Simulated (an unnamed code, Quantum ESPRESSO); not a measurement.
# Gate doping of blue phosphorene, 2 layers, AB stacking, part 8 of 8

How rigid are the bands of blue phosphorene, 2 layers, AB stacking under field-effect doping?

Quantum ESPRESSO 7.5; plane-wave DFT, LDA, GBRV ultrasoft pseudopotentials; geometry by the unnamed code with PAW datasets.

So far. Step 21 (Projected density of states): The atomic orbitals miss 1.6 % of the occupied states; for empty states the projections can miss much more. Step 21 (Projected density of states): On so few k points the sharp peaks and dips of the DOS are largely sampling.

## (23) Self-consistent run, with ecutwfc = 8 and ecutrho = 56

One more run, with a changed input.

The input, g1.bad.in:

```
&control
  prefix = 'g1.bad'
  outdir = './out'
  pseudo_dir = './pseudo'
  calculation = 'scf'
  tprnfor = .true.
  tefield = .true.
  dipfield = .true.
  gate = .true.
/
&system
  ibrav = 0
  nat = 4
  ntyp = 1
  ecutwfc = 8
  ecutrho = 56
  occupations = 'smearing'
  smearing = 'fd'
  degauss = 0.004
  edir = 3
  emaxpos = 0.196783
  eopreg = 0.01
  eamp = 0.0
  zgate = 0.208783
  block = .true.
  block_1 = 0.136789
  block_2 = 0.280778
  block_height = 2.0
  tot_charge = -0.0186
  nbnd = 16
/
&electrons
  conv_thr = 1e-07
  mixing_beta = 0.4
  electron_maxstep = 60
  mixing_mode = 'local-TF'
/
ATOMIC_SPECIES
  P   30.9738  p_lda_v1.5.uspp.F.UPF
CELL_PARAMETERS angstrom
  3.25734641198317 0.00000000000000 -0.00000000000000
  -1.62867320599159 2.82094474170352 0.00000000000000
  -0.00000000000000 0.00000000000000 27.78000000000000
ATOMIC_POSITIONS crystal
  P   0.666666666667 0.333333333333 0.395300604850
  P   0.333333333333 0.666666666667 0.440039868693
  P   -0.000000000000 -0.000000000000 0.559960130806
  P   0.666666666667 0.333333333333 0.604699395651
K_POINTS automatic
  12 12 1 0 0 0
```

Launch:

```sh
$ OMP_NUM_THREADS=1 mpirun -n 4 pw.x -nk 4 -in g1.bad.in > g1.bad.out
```

Output:

```text
[banner, memory and clock lines left out]
Program PWSCF v.7.5 starts
[citation notice left out]

[...]
Message from routine setup:
[...]
bravais-lattice index     =            0
     lattice parameter (alat)  =       6.1555  a.u.
     unit-cell volume          =    1722.6116 (a.u.)^3
     number of atoms/cell      =            4
     number of atomic types    =            1
     number of electrons       =        20.02
     number of Kohn-Sham states=           16
     kinetic-energy cutoff     =       8.0000  Ry
     charge density cutoff     =      56.0000  Ry
     scf convergence threshold =      1.0E-07
     mixing beta               =       0.4000
     number of iterations used =            8  local-TF  mixing
     Exchange-correlation=  SLA  PZ   NOGX NOGC
                           (   1   1   0   0   0   0   0)

[...]
PseudoPot. # 1 for P  read from file:
     ./pseudo/p_lda_v1.5.uspp.F.UPF
     Pseudo is Ultrasoft + core correction, Zval =  5.0
     Generated by new atomic code, or converted to UPF format
     Using radial grid of  903 points,  6 beta functions with:
                l(1) =   0
                l(2) =   0
                l(3) =   1
                l(4) =   1
                l(5) =   2
                l(6) =   2
     Q(r) pseudized with  8 coefficients,  rinner =    1.300   1.300   1.300
                                                       1.300   1.300

     atomic species   valence    mass     pseudopotential
     P                 5.00    30.97380     P ( 1.00)

      6 Sym. Ops. (no inversion) found ( 6 have fractional translation)

                                    s                        frac. trans.

      isym =  1     identity

 cryst.   s( 1) = (     1          0          0      )
                  (     0          1          0      )
                  (     0          0          1      )

 cart.    s( 1) = (  1.0000000 -0.0000000  0.0000000 )
                  (  0.0000000  1.0000000  0.0000000 )
                  (  0.0000000  0.0000000  1.0000000 )

      isym =  2     120 deg rotation - cryst. axis [0,0,1]

 cryst.   s( 2) = (     0          1          0      )
                  (    -1         -1          0      )
                  (     0          0          1      )

 cart.    s( 2) = ( -0.5000000 -0.8660254  0.0000000 )
                  (  0.8660254 -0.5000000  0.0000000 )
                  (  0.0000000  0.0000000  1.0000000 )

      isym =  3     120 deg rotation - cryst. axis [0,0,-1]

 cryst.   s( 3) = (    -1         -1          0      )
                  (     1          0          0      )
                  (     0          0          1      )

 cart.    s( 3) = ( -0.5000000  0.8660254  0.0000000 )
                  ( -0.8660254 -0.5000000  0.0000000 )
                  (  0.0000000  0.0000000  1.0000000 )

      isym =  4     inv. 180 deg rotation - cart. axis [1,0,0]

 cryst.   s( 4) = (    -1          0          0      )
                  (     1          1          0      )
                  (     0          0          1      )

 cart.    s( 4) = ( -1.0000000 -0.0000000  0.0000000 )
                  (  0.0000000  1.0000000  0.0000000 )
                  (  0.0000000  0.0000000  1.0000000 )

      isym =  5     inv. 180 deg rotation - cryst. axis [0,1,0]

 cryst.   s( 5) = (     1          1          0      )
                  (     0         -1          0      )
                  (     0          0          1      )

 cart.    s( 5) = (  0.5000000  0.8660254  0.0000000 )
                  (  0.8660254 -0.5000000  0.0000000 )
                  (  0.0000000  0.0000000  1.0000000 )

      isym =  6     inv. 180 deg rotation - cryst. axis [1,1,0]

 cryst.   s( 6) = (     0         -1          0      )
                  (    -1          0          0      )
                  (     0          0          1      )

 cart.    s( 6) = (  0.5000000 -0.8660254  0.0000000 )
                  ( -0.8660254 -0.5000000  0.0000000 )
                  (  0.0000000  0.0000000  1.0000000 )

[...]
number of k points=    19  Fermi-Dirac smearing, width (Ry)=  0.0040
[...]
Dense  grid:    12299 G-vectors     FFT dimensions: (  15,  15, 125)

     Smooth grid:     5363 G-vectors     FFT dimensions: (  12,  12,  96)

     Adding charged plate to compensate the charge of the system - add_gatefield
     see PRB 89, 245406 (2014), works only for 2D systems perpendicular to z
                                i.e. 3rd lattice vector is (0,0,c)

        prefactor of the potential in [Ha a.u.]:    -0.003562
               position of the gate within cell:     0.20878
         ion-gate + gate-gate contribution to the total energy:    -1.488088
                         gate-gate contribution:     0.000580

        Adding potential to prevent charge spilling into region of the gate
        Potential is linearly increased and decreased within the first/last eopreg of block_size
        block_size =  0.14399 in units of unit cell length
        block_height =  2.00000 in Ry

     Check: negative core charge=   -0.000023

     Initial potential from superposition of free atoms

     starting charge      19.9994, renormalised to      20.0186

     negative rho (up, down):  8.722E-02 0.000E+00

     Adding external electric field

     Computed dipole along edir(3) :
        Elec. dipole         -1.5469 Ry au,         -3.9319 Debye
[...]
[...]
------------------
     c_bands:  1 eigenvalues not converged
[...]
negative rho (up, down):  8.891E-02 0.000E+00

[...]
Dipole               -0.1591 Ry au,         -0.4044 Debye
[...]
total energy              =     -63.25732318 Ry
     estimated scf accuracy    <       0.00064468 Ry

[...]
iteration # 14     ecut=     8.00 Ry     beta= 0.40
[...]
[...]
------------------
[...]
negative rho (up, down):  8.866E-02 0.000E+00

[...]
Dipole               -0.1735 Ry au,         -0.4409 Debye
[...]
total energy              =     -63.25728023 Ry
     estimated scf accuracy    <       0.00000042 Ry

     iteration # 15     ecut=     8.00 Ry     beta= 0.40
[...]
[...]
------------------
[...]
negative rho (up, down):  8.866E-02 0.000E+00

[...]
Dipole               -0.1723 Ry au,         -0.4379 Debye
[...]
total energy              =     -63.25728012 Ry
     estimated scf accuracy    <       0.00000032 Ry

     iteration # 16     ecut=     8.00 Ry     beta= 0.40
[...]
[...]
------------------
[...]
negative rho (up, down):  8.866E-02 0.000E+00

[...]
Dipole               -0.1718 Ry au,         -0.4368 Debye
[...]
total energy              =     -63.25728010 Ry
     estimated scf accuracy    <       0.00000015 Ry

     iteration # 17     ecut=     8.00 Ry     beta= 0.40
[...]
[...]
------------------
[...]
negative rho (up, down):  8.872E-02 0.000E+00

[...]
Dipole               -0.1701 Ry au,         -0.4325 Debye
[...]
End of self-consistent calculation

          k = 0.0000 0.0000 0.0000 (   665 PWs)   bands (ev):

   -16.9844 -16.8584  -9.4919  -8.7564  -3.8533  -2.7701  -2.7701  -2.6555
    -2.6555  -2.2676   1.2178   1.2954   1.2954   1.3804   1.4737   1.4737

     occupation numbers
     1.0000   1.0000   1.0000   1.0000   1.0000   1.0000   1.0000   1.0000
     1.0000   1.0000   0.0000   0.0000   0.0000   0.0000   0.0000   0.0000

          k = 0.0000 0.0962 0.0000 (   659 PWs)   bands (ev):

   -16.8691 -16.7419  -9.4002  -8.6800  -3.8086  -3.6556  -3.5458  -3.0212
    -2.9054  -2.2060   0.9850   1.1486   1.6118   1.7961   2.0618   2.1966

     occupation numbers
     1.0000   1.0000   1.0000   1.0000   1.0000   1.0000   1.0000   1.0000
     1.0000   1.0000   0.0000   0.0000   0.0000   0.0000   0.0000   0.0000

[...]
the Fermi energy is    -0.9747 ev

!    total energy              =     -63.25728005 Ry
     estimated scf accuracy    <       0.00000007 Ry
     smearing contrib. (-TS)   =      -0.00023017 Ry
     internal energy E=F+TS    =     -63.25704988 Ry

     The total energy is F=E-TS. E is the sum of the following terms:
     one-electron contribution =    -646.80937451 Ry
     hartree contribution      =     327.07635986 Ry
     xc contribution           =     -23.52784361 Ry
     ewald contribution        =     281.49168478 Ry
     electric field correction =       0.00021118 Ry
     gate field correction     =      -1.48808760 Ry

     convergence has been achieved in  17 iterations

     negative rho (up, down):  8.872E-02 0.000E+00

     Forces acting on atoms (cartesian axes, Ry/au):

     atom    1 type  1   force =     0.00000000    0.00000000   -0.01475505
     atom    2 type  1   force =     0.00000000    0.00000000    0.01597987
     atom    3 type  1   force =     0.00000000   -0.00000000   -0.01674230
     atom    4 type  1   force =     0.00000000   -0.00000000    0.01551748
     The non-local contrib.  to forces
     atom    1 type  1   force =     0.00000000    0.00000000    0.43499715
     atom    2 type  1   force =     0.00000000    0.00000000   -0.45271087
     atom    3 type  1   force =     0.00000000    0.00000000    0.44932766
     atom    4 type  1   force =     0.00000000    0.00000000   -0.44061182
     The ionic contribution  to forces
     atom    1 type  1   force =    -0.00000000    0.00000000  -19.23822337
     atom    2 type  1   force =     0.00000000   -0.00000000   -6.42709631
     atom    3 type  1   force =     0.00000000   -0.00000000    6.42709627
     atom    4 type  1   force =    -0.00000000    0.00000000   19.23822341
     The local contribution  to forces
     atom    1 type  1   force =    -0.00000000    0.00000000   18.77846375
     atom    2 type  1   force =     0.00000000   -0.00000000    6.83909536
     atom    3 type  1   force =    -0.00000000    0.00000000   -6.89034019
     atom    4 type  1   force =    -0.00000000    0.00000000  -18.82605506
     The core correction contribution to forces
     atom    1 type  1   force =     0.00000000   -0.00000000   -0.02419901
     atom    2 type  1   force =    -0.00000000    0.00000000    0.02548766
     atom    3 type  1   force =     0.00000000   -0.00000000   -0.02526196
     atom    4 type  1   force =     0.00000000   -0.00000000    0.02455623
     The Hubbard contrib.    to forces
     atom    1 type  1   force =     0.00000000    0.00000000    0.00000000
     atom    2 type  1   force =     0.00000000    0.00000000    0.00000000
     atom    3 type  1   force =     0.00000000    0.00000000    0.00000000
     atom    4 type  1   force =     0.00000000    0.00000000    0.00000000
     The SCF correction term to forces
     atom    1 type  1   force =     0.00000001   -0.00000000    0.00000913
     atom    2 type  1   force =     0.00000000   -0.00000000    0.00019353
     atom    3 type  1   force =    -0.00000000    0.00000000   -0.00003259
     atom    4 type  1   force =     0.00000000   -0.00000000    0.00012301

     Gate contribution to forces:
     atom    1 type  1   force =     0.00000000    0.00000000    0.02232954
     atom    2 type  1   force =     0.00000000    0.00000000    0.01914273
     atom    3 type  1   force =     0.00000000    0.00000000    0.01060074
     atom    4 type  1   force =     0.00000000    0.00000000    0.00741394

     Total force =     0.031530     Total SCF correction =     0.000232

[...]
```

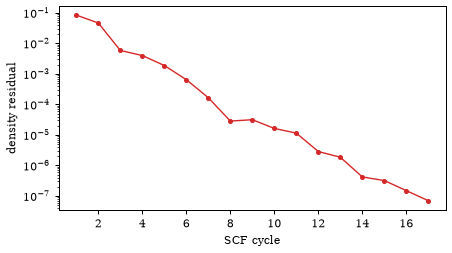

Residual by cycle in this run.

The cycle converged. A setting was moved off its sound value on purpose, so this run is a test.

The fault put into the input: a cutoff far too low (system.ecutwfc = 8 and system.ecutrho = 56).

The Fermi energy comes to -0.975 eV against -1.024 eV, on pw.x's own zeros, which move with the slab's dipole; no bands were compared.

## (24) Worked from the printed numbers

0.1118 e on 9.189 Å² is 0.01217 e/Å² = 12.2×10¹³ cm⁻². Between plate and sheet Gauss's law gives a field of 180.95 × 0.01217 = 2.20 V/Å; across 300 nm of an oxide with ε = 3.9 the same charge would need 1694 V, which is why such densities call for ionic gating.

## (25) Outcome

```json
{
 "gap along the path, neutral sheet": "1.03 eV",
 "centre of the induced charge, from the lowest atom, at 2.0×10¹³ electrons per cm²": "-0.67 Å",
 "centre of the induced charge, from the lowest atom, at 6.1×10¹³ electrons per cm²": "-0.97 Å",
 "Fermi level less the conduction bottom at 6.1×10¹³ electrons per cm²": "0.02 eV",
 "centre of the induced charge, from the lowest atom, at 1.22×10¹⁴ electrons per cm²": "-1.14 Å",
 "Fermi level less the conduction bottom at 1.22×10¹⁴ electrons per cm²": "0.09 eV"
}
```

**Reading.** At 1.22×10¹⁴ electrons per cm² the induced charge is centred 1.14 Å below the lowest atom, and doping moves the gap along the path by up to 0.01 eV from 1.03 eV: the gap is nearly rigid. The induced charge is the carriers plus the polarisation of the sheet by the gate's field. Its centre lies 1.14 Å below the lowest atom, 4.05 Å from the middle of the sheet towards the gate; the carriers themselves sit in the bands' own orbitals. The neutral reference has no barrier, and the barrier's own push on the density tail can enter these centres, most at low doping; how much was not separated here. In the neutral sheet the valence top lies between K and Γ, the conduction bottom between Γ and M, 1.03 eV apart. At 6.1×10¹³ electrons per cm² the valence top lies between K and Γ, the conduction bottom between Γ and M, 1.04 eV apart. At 1.22×10¹⁴ electrons per cm² the valence top lies between K and Γ, the conduction bottom between Γ and M, 1.03 eV apart. The ions are fixed at the PBE-D3(BJ) geometry. One point of the 12×12 mesh holds 0.014 e a band, against 0.112 e added, so the place of the Fermi level is set by few points and by the smearing (632 K), and is rough.

[Logs are printed without paths, hosts, clocks, repeated set-up lines and the standing remarks that a program may print on its own settings, such as how far it seeks lower states.]

[Hosts, paths, dates, database ids (printed as entryN), source tags and the programs' standing remarks are cut or masked in the printed files.]

[Maps of the electrostatic potential energy from the unnamed code leave out the sawtooth potential of an applied field or a dipole correction, so their vacuum need not be flat; planar profiles and work functions include it.]
